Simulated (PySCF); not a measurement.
**C7H11ClSi2: density, localisation and related maps**

```xyz
21

Cl   -2.7819    3.0041    0.9142
C    -1.9962    1.5300    0.3950
C    -0.7664    1.5782   -0.0952
Si    0.1567    0.0495   -0.6852
C     1.7378   -0.1473    0.3295
C     2.9749    0.6192   -0.0484
C     2.9278   -0.8571   -0.2537
C    -0.9141   -1.4869   -0.4842
C    -2.1485   -1.4974    0.0150
Si   -3.0878    0.0074    0.6354
H    -0.2578    2.5325   -0.1689
H     0.5018    0.2159   -2.1110
H     1.5980   -0.2904    1.3955
H     2.9373    1.2540   -0.9206
H     3.5993    1.0105    0.7412
H     2.8571   -1.2274   -1.2651
H     3.5196   -1.4870    0.3939
H    -0.4771   -2.4273   -0.8065
H    -2.6762   -2.4442    0.0824
H    -4.3250    0.2012   -0.1313
H    -3.3881   -0.1207    2.0675
```

Geometry: GFN2-xTB.

Computed with PBE0/pcSseg-1, SCF density, gas phase, non-relativistic in PySCF.

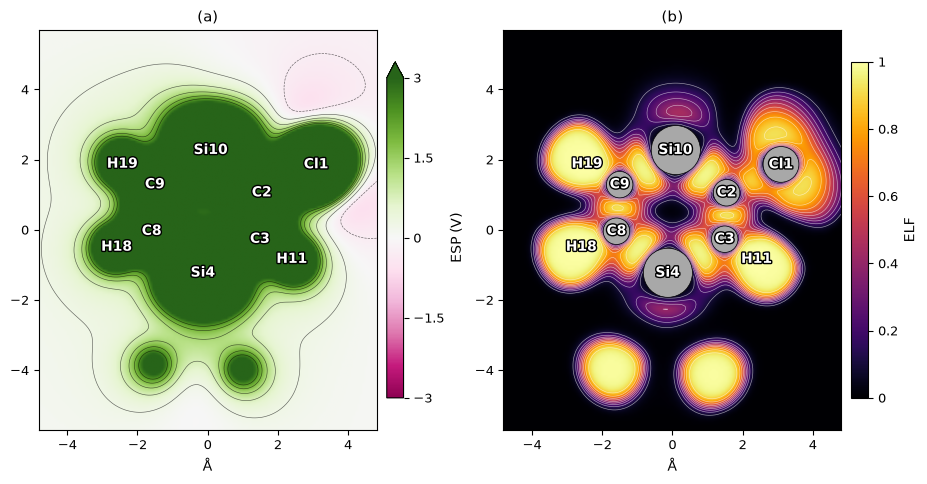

Figure 1. (a) molecular electrostatic potential; (b) electron localisation function on the plane of atoms C8, C9 and Si10. Grey discs cover the atomic cores in the ELF map.

Question: What does the map show?

Answer: Atoms in the plane: Cl, C, Si and H.
C–C (1.32 Å): the ELF peaks at about 0.95 between the atoms: a multiple bond.
C–Cl (1.75 Å): the ELF peaks at about 0.90 between the atoms; a shared electron pair.
C–Si (1.88 Å): the ELF peaks at about 0.95 between the atoms, as expected for a shared electron pair.
C–H (1.08 Å): the ELF climbs to about 1 towards the hydrogen, as it does in any bond to H; an ordinary covalent bond to hydrogen.
The ELF also peaks beside Cl1, away from the bonds: lone-pair regions.
In this plane, outside the dense part of the molecule, the potential is most negative (−0.6 V) near Cl1.

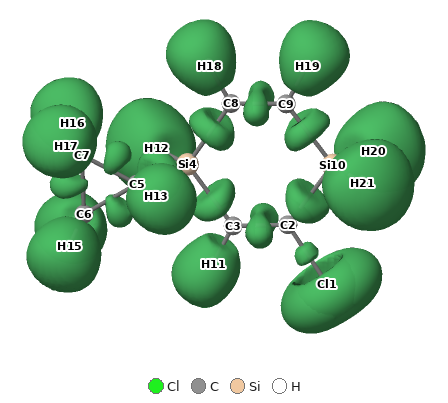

Figure 2. Isosurface of the ELF at 0.8 (green), seen at a tilt. Core shells and regions of very low density are left out.

Question: Identify the bonds, lone pairs and shells in this picture.

Answer: The surface consists of five regions between bonded C–C atoms (shared pairs), one region between bonded C–Cl atoms (shared pairs), five regions between bonded C–Si atoms (shared pairs), eleven regions around hydrogen nuclei and one ring or bowl of non-bonding electrons around Cl.

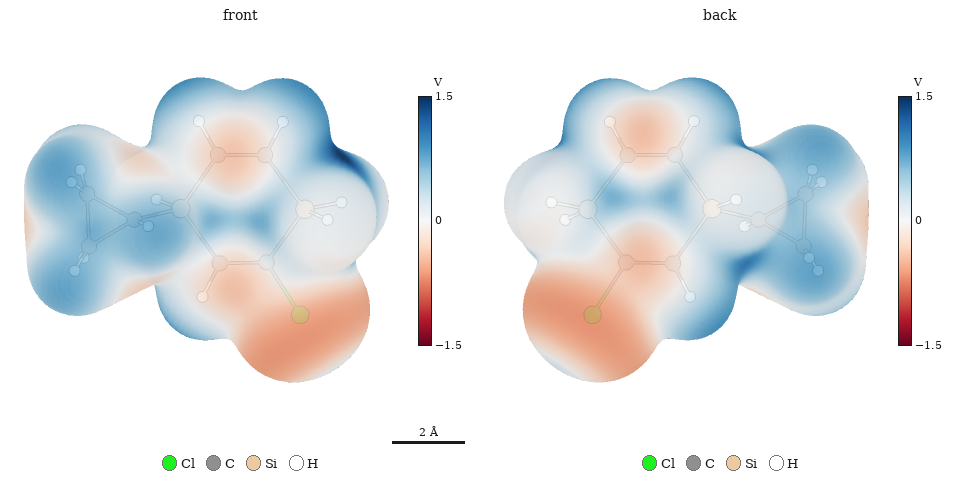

Figure 3. The electrostatic potential painted on the density surface at 0.002 e/bohr³, seen from the front and from behind; red is negative and blue positive.

Question: Where is the surface potential most negative and most positive?

Answer: The most negative region (about −0.7 V) lies over Cl1, the most positive (about +1.3 V) over Si10. Cl1 shows a σ-hole: about +0.2 V at the tip opposite its bond, against about −0.5 V on its flanks.

Run time: the PBE0/pcSseg-1 NMR shielding run behind this (21 atoms in its input) took 2 min (wall time) on one thread of Arm Neoverse N1, with a peak memory of 1.1 GiB. The host was shared, so the time is rough.
